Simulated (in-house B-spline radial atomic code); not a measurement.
**Ho⁵³⁺: excited configurations**

Wanted: excitation energies of Ho⁵³⁺ as differences of total energies (ΔSCF).

The numbers are computed with in-house B-spline radial atomic code version 1 (Dirac-Hartree-Fock, average of configuration, Fermi nucleus, basis-set limit), except any that are marked as measured or tabulated.

### 1 What is computed

```
element       : holmium (Z = 67)
charge        : +53
electrons     : 14
configuration : [Ne] 3s2 3p2
Hamiltonian   : Dirac-Coulomb
nucleus       : Fermi, rms radius 5.202 fm
```

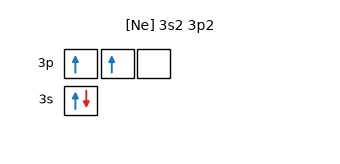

The shells outside the core, filled by Hund's rule for the drawing.

The boxes draw the filling by Hund's rule, which heavy ions in jj coupling don't follow; these runs average over all states of the configuration.

Settings of the run:

```ini
Z = 67
electrons = 14.0
configuration = [Ne] 3s2 3p2
hamiltonian = dirac
method = hf
spin_polarised = False
nucleus = fermi
rms_radius = 5.2022
mass_number = 165
atomic_mass = 164.930329116
speed_of_light = 137.035999084
```

The reference is known from an earlier run: -9673.982762 hartree in all. Up to eight levels, counted from the top:

| orbital | occupation | energy (eV) | <r> (bohr) |
| --- | --- | --- | --- |
| 1s1/2 | 2 | -59909.1 | 0.02072 |
| 2s1/2 | 2 | -13236.0 | 0.08617 |
| 2p1/2 | 2 | -12797.8 | 0.07188 |
| 2p3/2 | 4 | -11914.4 | 0.07870 |
| 3s1/2 | 2 | -5291.03 | 0.2094 |
| 3p1/2 | 0.666667 | -5149.41 | 0.1974 |
| 3p3/2 | 1.33333 | -4920.76 | 0.2075 |

### 2 Run with [He] 2s2 2p5 3s2 3p2 6g1

Changes to the settings of step 1:

```diff
@@ -2,3 +2,3 @@
 electrons = 14.0
-configuration = [Ne] 3s2 3p2
+configuration = [He] 2s2 2p5 3s2 3p2 6g1
 hamiltonian = dirac
```

The program writes no log. Results of the run, from its result record (rounded, main fields):

```text
{
  "status": "converged",
  "scf [iteration, energy, orbital gradient]": [
    [1, -9226.93686478, 10.2],
    [2, -9266.17073453, 0.369],
    [3, -9266.22086751, 0.177],
    [4, -9266.23243012, 0.0848],
    [5, -9266.23588841, 0.00353],
    [6, -9266.23589399, 9.23e-06],
    [7, -9266.23589399, 7.57e-08]
  ],
  "energy [hartree]": {"total": -9266.23589399, "kinetic": 10424.9370671, "nuclear": -20434.0059188, "coulomb": 858.499239598, "exact_exchange": -115.666281811},
  "breit [hartree]": {"gaunt": 10.15015, "retardation": -0.8998646, "frequency_dependence": -0.1479675},
  "qed [hartree]": {"self_energy": 9.547956, "uehling": -1.627577, "wichmann_kroll": 0.05531649},
  "recoil [hartree]": 0.02386499,
  "total_with_corrections [hartree]": -9249.13401887,
  "orbitals [hartree, bohr; first row names the columns]": [
    ["name", "occ", "eps", "<r>"],
    ["1s1/2", 2.0, -2215.0807, 0.02071],
    ["2s1/2", 2.0, -494.55417, 0.08576],
    ["2p1/2", 1.6667, -480.14075, 0.07138],
    ["2p3/2", 3.3333, -447.27632, 0.078119],
    ["3s1/2", 2.0, -198.3944, 0.2074],
    ["3p1/2", 0.66667, -193.50328, 0.19514],
    ["3p3/2", 1.3333, -184.8733, 0.2051],
    ["6g7/2", 0.44444, -40.718943, 0.80787],
    ["6g9/2", 0.55556, -40.664606, 0.8094]
  ],
  "sum_r [bohr^k]": {"-1": 305.001, "1": 2.219383, "2": 0.9827652},
  "energy_minus_base [hartree]": 407.746868,
  "energy_minus_base_with_corrections [hartree]": 406.93075
}
```

Run time: 0.48 s. Hardware: 1 thread, shared host.

energy_minus_base is the energy less that of the reference run.

### 3 Configuration [Ne] 3s2 3p1 6p1

Changes to the settings of step 2:

```diff
@@ -2,3 +2,3 @@
 electrons = 14.0
-configuration = [He] 2s2 2p5 3s2 3p2 6g1
+configuration = [Ne] 3s2 3p1 6p1
 hamiltonian = dirac
```

Result record:

```text
{
  "status": "converged",
  "scf [iteration, energy, orbital gradient]": [
    [1, -9493.20338978, 11.2],
    [2, -9533.22483346, 1.68],
    [3, -9533.29304718, 0.735],
    [4, -9533.30891371, 0.317],
    [5, -9533.31392517, 0.0573],
    [6, -9533.31394753, 0.00161],
    [7, -9533.31394774, 0.00426],
    [8, -9533.31394793, 0.000173],
    [9, -9533.31394793, 0.000109],
    [10, -9533.31394793, 3.4e-05],
    [11, -9533.31394793, 1.66e-06],
    [12, -9533.31394793, 4.79e-07]
  ],
  "energy [hartree]": {"total": -9533.31394793, "kinetic": 10712.8313055, "nuclear": -21045.4837825, "coulomb": 929.046690618, "exact_exchange": -129.708161531},
  "breit [hartree]": {"gaunt": 10.87949, "retardation": -0.9834459, "frequency_dependence": -0.1688112},
  "qed [hartree]": {"self_energy": 9.562213, "uehling": -1.626298, "wichmann_kroll": 0.05528946},
  "recoil [hartree]": 0.02399177,
  "total_with_corrections [hartree]": -9515.57151819,
  "orbitals [hartree, bohr; first row names the columns]": [
    ["name", "occ", "eps", "<r>"],
    ["1s1/2", 2.0, -2206.5351, 0.020721],
    ["2s1/2", 2.0, -490.449, 0.08608],
    ["2p1/2", 2.0, -474.47176, 0.071809],
    ["2p3/2", 4.0, -441.92699, 0.078613],
    ["3s1/2", 2.0, -196.94917, 0.20863],
    ["3p1/2", 0.33333, -191.39845, 0.19786],
    ["3p3/2", 0.66667, -182.87814, 0.20808],
    ["6p1/2", 0.33333, -44.338959, 0.90947],
    ["6p3/2", 0.66667, -43.439377, 0.92974]
  ],
  "sum_r [bohr^k]": {"-1": 314.1275, "1": 2.216581, "2": 1.167602},
  "energy_minus_base [hartree]": 140.668814,
  "energy_minus_base_with_corrections [hartree]": 140.493251
}
```

It took 0.49 s on 1 thread, shared host.

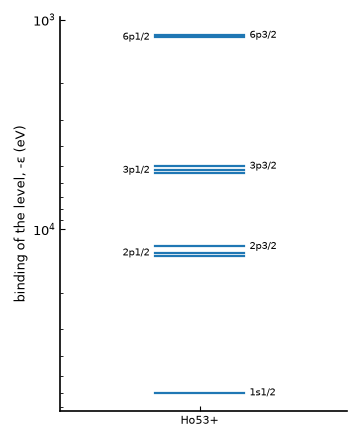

Orbital energies of this run on a logarithmic scale.

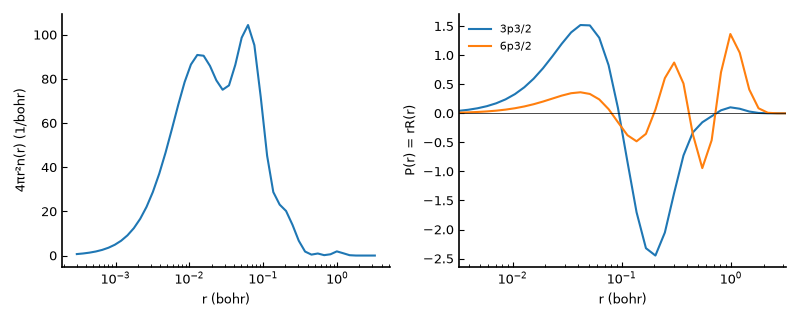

Radial density (left) and the radial functions of 3p3/2, 6p3/2 (right).

Clear maxima of the radial density (full grid of the record): 0.013, 0.062, 0.55, 0.99 bohr.

### 4 [He] 2s2 2p5 3s2 3p2 6d1

Changes to the settings of step 3:

```diff
@@ -2,3 +2,3 @@
 electrons = 14.0
-configuration = [Ne] 3s2 3p1 6p1
+configuration = [He] 2s2 2p5 3s2 3p2 6d1
 hamiltonian = dirac
```

Result record:

```text
{
  "status": "converged",
  "scf [iteration, energy, orbital gradient]": [
    [1, -9228.10169117, 10.2],
    [2, -9267.29843209, 0.369],
    [3, -9267.34871242, 0.177],
    [4, -9267.36030865, 0.0849],
    [5, -9267.36377652, 0.00355],
    [6, -9267.36378214, 8.45e-06],
    [7, -9267.36378214, 7.25e-08]
  ],
  "energy [hartree]": {"total": -9267.36378214, "kinetic": 10426.4562796, "nuclear": -20436.2462017, "coulomb": 858.18691874, "exact_exchange": -115.760778775},
  "breit [hartree]": {"gaunt": 10.15995, "retardation": -0.9022804, "frequency_dependence": -0.1479288},
  "qed [hartree]": {"self_energy": 9.547815, "uehling": -1.627511, "wichmann_kroll": 0.05531427},
  "recoil [hartree]": 0.02383765,
  "total_with_corrections [hartree]": -9250.25458213,
  "orbitals [hartree, bohr; first row names the columns]": [
    ["name", "occ", "eps", "<r>"],
    ["1s1/2", 2.0, -2215.0443, 0.02071],
    ["2s1/2", 2.0, -494.56552, 0.085768],
    ["2p1/2", 1.6667, -480.13932, 0.071388],
    ["2p3/2", 3.3333, -447.28119, 0.078127],
    ["3s1/2", 2.0, -198.50755, 0.20744],
    ["3p1/2", 0.66667, -193.60797, 0.19519],
    ["3p3/2", 1.3333, -184.9835, 0.20515],
    ["6d3/2", 0.4, -41.960295, 0.90911],
    ["6d5/2", 0.6, -41.721139, 0.91477]
  ],
  "sum_r [bohr^k]": {"-1": 305.0345, "1": 2.323408, "2": 1.186265},
  "energy_minus_base [hartree]": 406.61898,
  "energy_minus_base_with_corrections [hartree]": 405.810187
}
```

It took 0.44 s on 1 thread, shared host.

### 5 [Ne] 3s2 3p1 7f1

Changes to the settings of step 4:

```diff
@@ -2,3 +2,3 @@
 electrons = 14.0
-configuration = [He] 2s2 2p5 3s2 3p2 6d1
+configuration = [Ne] 3s2 3p1 7f1
 hamiltonian = dirac
```

Result record:

```text
{
  "status": "converged",
  "scf [iteration, energy, orbital gradient]": [
    [1, -9480.22275884, 11.1],
    [2, -9520.34480628, 0.508],
    [3, -9520.41940641, 0.242],
    [4, -9520.43634549, 0.115],
    [5, -9520.44130082, 0.00561],
    [6, -9520.44131237, 7.09e-06],
    [7, -9520.44131237, 6.6e-08]
  ],
  "energy [hartree]": {"total": -9520.44131237, "kinetic": 10698.5253848, "nuclear": -21013.7424693, "coulomb": 924.391177226, "exact_exchange": -129.615405114},
  "breit [hartree]": {"gaunt": 10.8546, "retardation": -0.9787488, "frequency_dependence": -0.1681394},
  "qed [hartree]": {"self_energy": 9.560831, "uehling": -1.626285, "wichmann_kroll": 0.05528828},
  "recoil [hartree]": 0.02399767,
  "total_with_corrections [hartree]": -9502.71976877,
  "orbitals [hartree, bohr; first row names the columns]": [
    ["name", "occ", "eps", "<r>"],
    ["1s1/2", 2.0, -2206.9825, 0.020721],
    ["2s1/2", 2.0, -490.79596, 0.086073],
    ["2p1/2", 2.0, -474.83376, 0.071801],
    ["2p3/2", 4.0, -442.28052, 0.078605],
    ["3s1/2", 2.0, -197.2318, 0.2086],
    ["3p1/2", 0.33333, -192.43594, 0.1964],
    ["3p3/2", 0.66667, -183.95283, 0.20637],
    ["7f5/2", 0.42857, -30.110311, 1.2327],
    ["7f7/2", 0.57143, -30.048439, 1.2356]
  ],
  "sum_r [bohr^k]": {"-1": 313.6538, "1": 2.526193, "2": 1.930469},
  "energy_minus_base [hartree]": 153.54145,
  "energy_minus_base_with_corrections [hartree]": 153.345
}
```

Run time: 0.44 s. Hardware: 1 thread, shared host.

### 6 Configuration [Ne] 3s2 3p1 6s1

Changes to the settings of step 5:

```diff
@@ -2,3 +2,3 @@
 electrons = 14.0
-configuration = [Ne] 3s2 3p1 7f1
+configuration = [Ne] 3s2 3p1 6s1
 hamiltonian = dirac
```

Result record:

```text
{
  "status": "converged",
  "scf [iteration, energy, orbital gradient]": [
    [1, -9494.46187286, 11.1],
    [2, -9534.50828769, 0.509],
    [3, -9534.58603826, 0.242],
    [4, -9534.60365284, 0.115],
    [5, -9534.60879019, 0.00574],
    [6, -9534.60880268, 4.97e-06],
    [7, -9534.60880268, 3.07e-08]
  ],
  "energy [hartree]": {"total": -9534.60880268, "kinetic": 10715.7383282, "nuclear": -21049.5136641, "coulomb": 928.916805197, "exact_exchange": -129.750271926},
  "breit [hartree]": {"gaunt": 10.87241, "retardation": -0.9812693, "frequency_dependence": -0.1679577},
  "qed [hartree]": {"self_energy": 9.576885, "uehling": -1.628827, "wichmann_kroll": 0.05537265},
  "recoil [hartree]": 0.0240399,
  "total_with_corrections [hartree]": -9516.85814814,
  "orbitals [hartree, bohr; first row names the columns]": [
    ["name", "occ", "eps", "<r>"],
    ["1s1/2", 2.0, -2206.5615, 0.020721],
    ["2s1/2", 2.0, -490.47116, 0.086076],
    ["2p1/2", 2.0, -474.48378, 0.071807],
    ["2p3/2", 4.0, -441.93773, 0.078612],
    ["3s1/2", 2.0, -196.96029, 0.2086],
    ["3p1/2", 0.33333, -192.14937, 0.19642],
    ["3p3/2", 0.66667, -183.66847, 0.20639],
    ["6s1/2", 1.0, -44.242487, 0.91524]
  ],
  "sum_r [bohr^k]": {"-1": 314.1877, "1": 2.207164, "2": 1.144848},
  "energy_minus_base [hartree]": 139.373959,
  "energy_minus_base_with_corrections [hartree]": 139.206621
}
```

Run time: 0.3 s. Hardware: 1 thread, shared host.

### 7 All configurations in order

| net move | configuration | energy above the reference (eV) | with Breit, QED, recoil (eV) | largest <r> (bohr) |
| --- | --- | --- | --- | --- |
| 3p → 6s | [Ne] 3s2 3p1 6s1 | 3792.56 | 3788.01 | 0.915 |
| 3p → 6p | [Ne] 3s2 3p1 6p1 | 3827.79 | 3823.02 | 0.930 |
| 3p → 7f | [Ne] 3s2 3p1 7f1 | 4178.08 | 4172.73 | 1.24 |
| 2p → 6d | [He] 2s2 2p5 3s2 3p2 6d1 | 11064.7 | 11042.7 | 0.915 |
| 2p → 6g | [He] 2s2 2p5 3s2 3p2 6g1 | 11095.4 | 11073.1 | 0.809 |

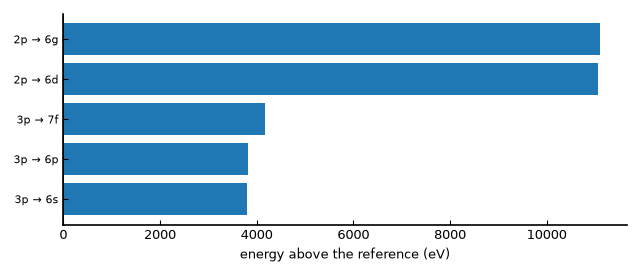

The configurations in order of energy, labelled by the net move of electrons.

Quantum defects of the promoted electron, δ = n − ζ/√(−2ε) with ζ = 54 and ε its orbital energy in hartree:

| promotion | δ |
| --- | --- |
| 3p → 6s | 0.259 |
| 3p → 6p | 0.226 |
| 3p → 7f | 0.037 |
| 2p → 6d | 0.095 |
| 2p → 6g | 0.014 |

What this shows: The lowest of them is 3p → 6s at 3792.56 eV and the highest 2p → 6g at 11095.4 eV. Koopmans' estimate of the ionisation threshold is 4920.76 eV; 2 configurations exceed it by over 2 % and could autoionise. Of those tabulated, the defect is largest for 6s (0.26) and least for 6g (0.01); at this charge much of the defect is relativistic. Two partly filled shells share a symmetry and can mix in the average, which may lower the energy, for: 3p → 6p; 2p → 6d; 2p → 6g. These are averages over configurations, without correlation, not spectroscopic levels.
